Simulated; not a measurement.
## C$_{2}$H$_{2}$ClSi: geometry relaxation

C$_{2}$H$_{2}$ClSi, multiplicity 2, computed with PBE0/def2-SVP, UKS.

Figures and captions count atoms from 1; the log counts them from 0 in places.

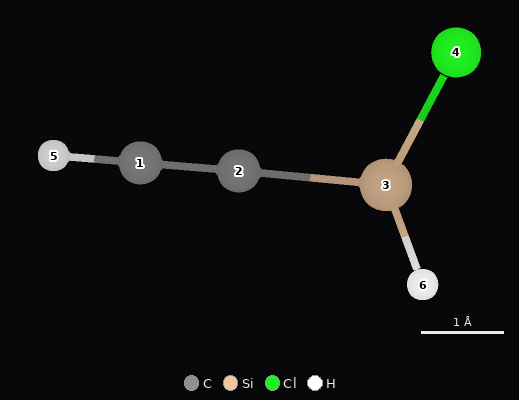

*The structure as given in the input (ball-and-stick view, seen on its broad side; atoms are numbered from 1 in the order of the input).*

Bond lengths as drawn: Cl–Si 2.04 Å, C–C 1.21 Å, C–H 1.07 Å, C–Si 1.81 Å and H–Si 1.47 Å.

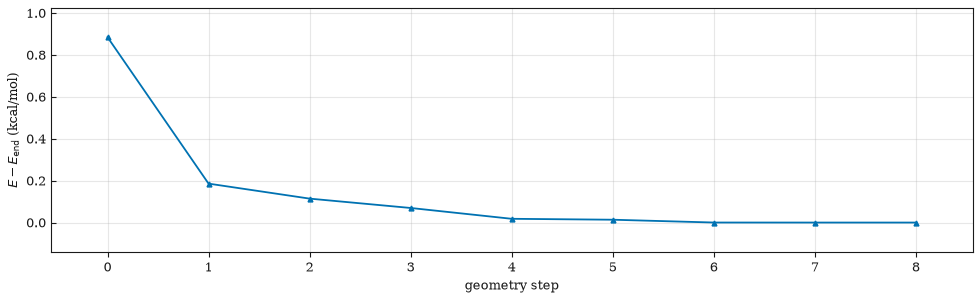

*Progress of the relaxation, step by step (the first geometry is step 0 here and step 1 in the log).*

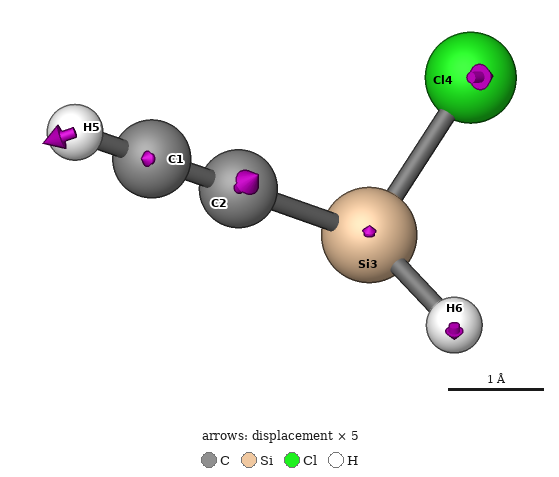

*The starting structure with the displacements as pink arrows, magnified 5 times (ball-and-stick view, seen at a tilt). The two geometries are laid on each other by the best rigid fit.*

The largest move after the best rigid fit is that of C2, 0.088 Å. Largest moves by element: C 0.088 Å, Cl 0.080 Å, H 0.075 Å, Si 0.024 Å. Among the contacts that change: Si3–Cl4 2.037 → 2.068 Å, Si3–H6 1.472 → 1.491 Å, C1–C2 1.205 → 1.220 Å, C1–H5 1.066 → 1.076 Å. Among the angles that change: C1–C2–Si3 179.1° → 174.1°. The energy falls by 0.88 kcal/mol in 8 geometry steps. Largest force component: 1.2 eV/Å at the start, 0.0028 eV/Å at the end. (Atoms are counted from 1 in the order of the input.)

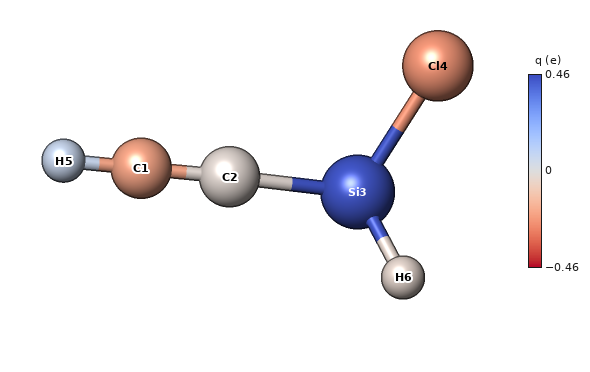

*Mulliken charges, as the colour of each atom (ball-and-stick view, seen on its broad side; atoms are numbered from 1 in the order of the input).*

By element: C −0.20 to −0.02, Si +0.44, Cl −0.24 and H −0.04 to +0.06 e.

The input that produced these results follows, with the program's output.

## The input
```yaml
crystal:
  periodic: [false, false, false]
  atoms:
    - {symbol: C, position_ang: [0.222100, -0.669300, 1.881600]}
    - {symbol: C, position_ang: [0.127700, -0.285200, 0.743200]}
    - {symbol: Si, position_ang: [0.012700, 0.282700, -0.968900]}
    - {symbol: Cl, position_ang: [-0.353700, 2.286200, -0.986900]}
    - {symbol: H, position_ang: [0.302500, -1.008200, 2.889500]}
    - {symbol: H, position_ang: [1.260700, 0.024000, -1.705100]}
basis:
  gaussian: {orbitals: def2-SVP}
hamiltonian: {xc: {name: PBE0}}
relax: {}
magnetization: {spin_polarized: true, initial_magnetization: 1}
```

Launch command:
```bash
dft run input.yaml --threads 1 --pin off --max-ram 3480MiB --events-out events.jsonl --progress --plain --runs-dir runs
```

## Output
```
The last accepted step is kept in runs//last_step.txt (removed where the run ends without a failure and the disk answers)
Functional definition: PBE0
  name "PBE0"
  parameter a = 0.25
  parameter kappa = 0.804
  parameter beta = 0.06672455060314922
  exchange = (1 - a)*pbe_x(kappa = kappa, mu = beta*pi^2/3) + a*exact_x
  correlation = pbe_c(beta = beta)
783 factors; integrals over basis functions are off by at most 2.7e-4 eV
mean field evaluation 1: about -22481.7923 eV, gradient 2.9e1 eV
mean field evaluation 2: about -22470.6691 eV, gradient 4.8e1 eV
mean field evaluation 4: about -22486.4801 eV, gradient 8.5e0 eV
mean field evaluation 8: about -22486.8616 eV, gradient 8.1e-2 eV
mean field evaluation 16: about -22486.8616 eV, gradient 4.2e-4 eV
mean field -22486.86163775 eV, -826.3769230450 hartree, gradient 5.6e-6 eV, S^2 0.754388; 0 other end points of the search recorded, 0 dependent functions left out
the calculation of the forces begins
reference -22486.86166029 eV, -826.3769238734 hartree; 23, 22 occupied and 51, 52 virtual orbitals, 783 factors
relax step   1: F+E_penalty+E_count = -22486.86163775 eV  Δ(F+E_penalty+E_count) = +0.000e0 eV  max|allowed force component| = 1.249e0 eV/Å  Δτ_max = 0.0000 Å  (36 SCF iters, accepted)
these checks for a lower state are left out or cut short: starts, cluster_reference, orbital_swaps, neighbouring_geometries, increment
783 factors; integrals over basis functions are off by at most 2.8e-4 eV
mean field -22486.89195197 eV, -826.3780370721 hartree, gradient 1.1e-5 eV, S^2 0.755109; 0 other end points of the search recorded, 0 dependent functions left out
the calculation of the forces begins
reference -22486.89197457 eV, -826.3780379026 hartree; 23, 22 occupied and 51, 52 virtual orbitals, 783 factors
relax step   2: F+E_penalty+E_count = -22486.89195197 eV  Δ(F+E_penalty+E_count) = -3.031e-2 eV  max|allowed force component| = 2.024e-1 eV/Å  Δτ_max = 0.0662 Å  (41 SCF iters, accepted)
these checks for a lower state are left out or cut short: starts, cluster_reference, orbital_swaps, neighbouring_geometries, increment
783 factors; integrals over basis functions are off by at most 2.8e-4 eV
mean field evaluation 32: about -22486.8797 eV, gradient 2.8e-3 eV
mean field -22486.89505536 eV, -826.3781511195 hartree, gradient 1.4e-5 eV, S^2 0.755047; 0 other end points of the search recorded, 0 dependent functions left out
the calculation of the forces begins
reference -22486.89507796 eV, -826.3781519501 hartree; 23, 22 occupied and 51, 52 virtual orbitals, 783 factors
relax step   3: F+E_penalty+E_count = -22486.89505536 eV  Δ(F+E_penalty+E_count) = -3.103e-3 eV  max|allowed force component| = 1.245e-1 eV/Å  Δτ_max = 0.0124 Å  (36 SCF iters, accepted)
these checks for a lower state are left out or cut short: starts, cluster_reference, orbital_swaps, neighbouring_geometries, increment
783 factors; integrals over basis functions are off by at most 2.9e-4 eV
mean field -22486.89699249 eV, -826.3782223077 hartree, gradient 1.6e-5 eV, S^2 0.755087; 0 other end points of the search recorded, 0 dependent functions left out
the calculation of the forces begins
reference -22486.89701510 eV, -826.3782231386 hartree; 23, 22 occupied and 51, 52 virtual orbitals, 783 factors
relax step   4: F+E_penalty+E_count = -22486.89699249 eV  Δ(F+E_penalty+E_count) = -1.937e-3 eV  max|allowed force component| = 8.137e-2 eV/Å  Δτ_max = 0.0162 Å  (37 SCF iters, accepted)
these checks for a lower state are left out or cut short: starts, cluster_reference, orbital_swaps, neighbouring_geometries, increment
783 factors; integrals over basis functions are off by at most 2.9e-4 eV
mean field -22486.89923185 eV, -826.3783046029 hartree, gradient 2.2e-5 eV, S^2 0.755291; 0 other end points of the search recorded, 0 dependent functions left out
the calculation of the forces begins
reference -22486.89925448 eV, -826.3783054345 hartree; 23, 22 occupied and 51, 52 virtual orbitals, 783 factors
relax step   5: F+E_penalty+E_count = -22486.89923185 eV  Δ(F+E_penalty+E_count) = -2.239e-3 eV  max|allowed force component| = 6.583e-2 eV/Å  Δτ_max = 0.0336 Å  (39 SCF iters, accepted)
these checks for a lower state are left out or cut short: starts, cluster_reference, orbital_swaps, neighbouring_geometries, increment
783 factors; integrals over basis functions are off by at most 2.9e-4 eV
mean field -22486.89942210 eV, -826.3783115943 hartree, gradient 1.6e-5 eV, S^2 0.755443; 0 other end points of the search recorded, 0 dependent functions left out
the calculation of the forces begins
reference -22486.89944475 eV, -826.3783124265 hartree; 23, 22 occupied and 51, 52 virtual orbitals, 783 factors
relax step   6: F+E_penalty+E_count = -22486.89942210 eV  Δ(F+E_penalty+E_count) = -1.902e-4 eV  max|allowed force component| = 7.872e-2 eV/Å  Δτ_max = 0.0118 Å  (40 SCF iters, accepted)
these checks for a lower state are left out or cut short: starts, cluster_reference, orbital_swaps, neighbouring_geometries, increment
783 factors; integrals over basis functions are off by at most 2.8e-4 eV
mean field evaluation 64: about -22486.9000 eV, gradient 1.5e-5 eV
mean field -22486.90000337 eV, -826.3783329557 hartree, gradient 1.5e-5 eV, S^2 0.755490; 0 other end points of the search recorded, 0 dependent functions left out
the calculation of the forces begins
reference -22486.90002602 eV, -826.3783337881 hartree; 23, 22 occupied and 51, 52 virtual orbitals, 783 factors
relax step   7: F+E_penalty+E_count = -22486.90000337 eV  Δ(F+E_penalty+E_count) = -5.813e-4 eV  max|allowed force component| = 1.308e-2 eV/Å  Δτ_max = 0.0102 Å  (39 SCF iters, accepted)
these checks for a lower state are left out or cut short: starts, cluster_reference, orbital_swaps, neighbouring_geometries, increment
783 factors; integrals over basis functions are off by at most 2.8e-4 eV
mean field -22486.90000854 eV, -826.3783331456 hartree, gradient 5.2e-5 eV, S^2 0.755512; 0 other end points of the search recorded, 0 dependent functions left out
the calculation of the forces begins
reference -22486.90003119 eV, -826.3783339780 hartree; 23, 22 occupied and 51, 52 virtual orbitals, 783 factors
relax step   8: F+E_penalty+E_count = -22486.90000854 eV  Δ(F+E_penalty+E_count) = -5.166e-6 eV  max|allowed force component| = 1.774e-2 eV/Å  Δτ_max = 0.0013 Å  (27 SCF iters, accepted)
these checks for a lower state are left out or cut short: starts, cluster_reference, orbital_swaps, neighbouring_geometries, increment
783 factors; integrals over basis functions are off by at most 2.8e-4 eV
mean field -22486.90001037 eV, -826.3783332127 hartree, gradient 2.3e-5 eV, S^2 0.755506; 0 other end points of the search recorded, 0 dependent functions left out
the calculation of the forces begins
reference -22486.90003302 eV, -826.3783340451 hartree; 23, 22 occupied and 51, 52 virtual orbitals, 783 factors
relax step   9: F+E_penalty+E_count = -22486.90001037 eV  Δ(F+E_penalty+E_count) = -1.826e-6 eV  max|allowed force component| = 2.755e-3 eV/Å  Δτ_max = 0.0007 Å  (26 SCF iters, accepted)
783 factors; integrals over basis functions are off by at most 2.8e-4 eV
mean field evaluation 96: about -22486.9000 eV, gradient 5.4e-5 eV
mean field -22486.90001037 eV, -826.3783332127 hartree, gradient 2.3e-5 eV, S^2 0.755506; 1 other end points of the search recorded, 0 dependent functions left out
the calculation of the forces begins
reference -22486.90003302 eV, -826.3783340451 hartree; 23, 22 occupied and 51, 52 virtual orbitals, 783 factors
Total energy: -22486.90003302 eV, -826.3783340451 hartree
Atom 0 at     0.227557    -0.685646     1.907073 Å, force    -0.000035    -0.000887     0.002755 eV/Å
Atom 1 at     0.199025    -0.241658     0.770765 Å, force     0.000388     0.000950    -0.001937 eV/Å
Atom 2 at     0.016796     0.299115    -0.951713 Å, force    -0.000540    -0.001047    -0.000288 eV/Å
Atom 3 at    -0.385689     2.325180    -1.049251 Å, force     0.000138     0.000468     0.000185 eV/Å
Atom 4 at     0.264358    -1.068756     2.912144 Å, force    -0.000078     0.000263    -0.000891 eV/Å
Atom 5 at     1.249953     0.001965    -1.735618 Å, force     0.000129     0.000252     0.000176 eV/Å
Dipole moment:     0.052793    -0.299523     0.162316 e Å
```

## Trajectory as extended XYZ (Å, eV, eV/Å), 9 frames, from step=1 to step=9
```
6
Properties=species:S:1:pos:R:3:forces:R:3 step=1 energy=-22486.86164
C     0.2221   -0.6693    1.8816    0.0073  -0.4280   1.0958
C     0.1277   -0.2852    0.7432    0.0716   0.4349  -1.2492
Si    0.0127    0.2827   -0.9689   -0.2464  -0.3863   0.0116
Cl   -0.3537    2.2862   -0.9869   -0.1589   0.6365  -0.0573
H     0.3025   -1.0082    2.8895    0.0208  -0.1270   0.3690
H     1.2607    0.0240   -1.7051    0.3056  -0.1301  -0.1699
6
Properties=species:S:1:pos:R:3:forces:R:3 step=2 energy=-22486.89195
C     0.2266   -0.6835    1.8972   -0.0896  -0.0020  -0.1353
C     0.1417   -0.2824    0.7477    0.1628   0.0890   0.1042
Si    0.0195    0.3001   -0.9650   -0.2024   0.0320  -0.0143
Cl   -0.3811    2.3341   -1.0233    0.0559  -0.1126   0.0010
H     0.2975   -1.0343    2.9100    0.0006  -0.0377   0.0749
H     1.2678   -0.0039   -1.7132    0.0726   0.0313  -0.0304
6
Properties=species:S:1:pos:R:3:forces:R:3 step=3 energy=-22486.89506
C     0.2277   -0.6823    1.8986   -0.0814  -0.0190  -0.0851
C     0.1468   -0.2783    0.7496    0.1245   0.0478   0.1160
Si    0.0093    0.2933   -0.9668   -0.0506   0.0278  -0.0190
Cl   -0.3731    2.3274   -1.0258    0.0011  -0.0429  -0.0015
H     0.2946   -1.0374    2.9122    0.0018  -0.0054   0.0013
H     1.2667    0.0074   -1.7144    0.0047  -0.0083  -0.0116
6
Properties=species:S:1:pos:R:3:forces:R:3 step=4 energy=-22486.89699
C     0.2290   -0.6815    1.9006   -0.0658  -0.0360  -0.0225
C     0.1594   -0.2691    0.7541    0.0814   0.0371   0.0579
Si    0.0070    0.2928   -0.9659    0.0266  -0.0007   0.0083
Cl   -0.3741    2.3250   -1.0294   -0.0146  -0.0047  -0.0075
H     0.2867   -1.0450    2.9130    0.0049   0.0139  -0.0357
H     1.2641    0.0080   -1.7189   -0.0325  -0.0096  -0.0006
6
Properties=species:S:1:pos:R:3:forces:R:3 step=5 energy=-22486.89923
C     0.2303   -0.6821    1.9054   -0.0355  -0.0266  -0.0031
C     0.1859   -0.2511    0.7643    0.0175   0.0117   0.0049
Si    0.0098    0.2957   -0.9601    0.0658  -0.0292   0.0505
Cl   -0.3806    2.3240   -1.0399   -0.0156   0.0201  -0.0100
H     0.2703   -1.0609    2.9134    0.0095   0.0256  -0.0476
H     1.2563    0.0047   -1.7297   -0.0417  -0.0017   0.0054
6
Properties=species:S:1:pos:R:3:forces:R:3 step=6 energy=-22486.89942
C     0.2269   -0.6820    1.9061   -0.0146  -0.0232   0.0289
C     0.1904   -0.2436    0.7680    0.0409  -0.0211   0.0263
Si    0.0171    0.2956   -0.9538    0.0473  -0.0013  -0.0787
Cl   -0.3843    2.3216   -1.0380   -0.0052   0.0207  -0.0157
H     0.2666   -1.0635    2.9122    0.0004   0.0127  -0.0195
H     1.2552    0.0022   -1.7411   -0.0688   0.0122   0.0587
6
Properties=species:S:1:pos:R:3:forces:R:3 step=7 energy=-22486.90000
C     0.2272   -0.6855    1.9069    0.0008  -0.0039   0.0080
C     0.1984   -0.2430    0.7701    0.0008   0.0060  -0.0098
Si    0.0168    0.2990   -0.9523    0.0033  -0.0131   0.0020
Cl   -0.3854    2.3247   -1.0477   -0.0019   0.0107  -0.0010
H     0.2647   -1.0673    2.9124   -0.0009  -0.0003  -0.0008
H     1.2503    0.0023   -1.7360   -0.0021   0.0007   0.0016
6
Properties=species:S:1:pos:R:3:forces:R:3 step=8 energy=-22486.90001
C     0.2276   -0.6855    1.9071   -0.0008   0.0065  -0.0177
C     0.1991   -0.2419    0.7704    0.0003  -0.0069   0.0171
Si    0.0166    0.2988   -0.9520    0.0009   0.0017   0.0001
Cl   -0.3856    2.3251   -1.0486   -0.0002  -0.0006  -0.0007
H     0.2643   -1.0684    2.9122    0.0003  -0.0006   0.0018
H     1.2501    0.0021   -1.7356   -0.0004  -0.0001  -0.0006
6
Properties=species:S:1:pos:R:3:forces:R:3 step=9 energy=-22486.90001
C     0.2276   -0.6856    1.9071    0.0000  -0.0009   0.0028
C     0.1990   -0.2417    0.7708    0.0004   0.0009  -0.0019
Si    0.0168    0.2991   -0.9517   -0.0005  -0.0010  -0.0003
Cl   -0.3857    2.3252   -1.0493    0.0001   0.0005   0.0002
H     0.2644   -1.0688    2.9121   -0.0001   0.0003  -0.0009
H     1.2500    0.0020   -1.7356    0.0001   0.0003   0.0002
```

## Summary

```json
{"quantity": "outcome", "value": "converged"}
{"quantity": "total energy", "value": "−826.378334 hartree"}
{"quantity": "basis functions", "value": "74"}
{"quantity": "largest force", "value": "0.003 eV/Å"}
{"quantity": "⟨S²⟩", "value": "0.756"}
{"quantity": "SCF solution under orbital rotations", "value": "stable"}
{"quantity": "dipole moment", "value": "1.66 D"}
{"quantity": "hardware", "value": "1 thread of Arm Neoverse V1, 24 GiB of memory available, shared host"}
{"quantity": "wall time", "value": "46 s"}
{"quantity": "peak memory", "value": "0.18 GiB"}
```
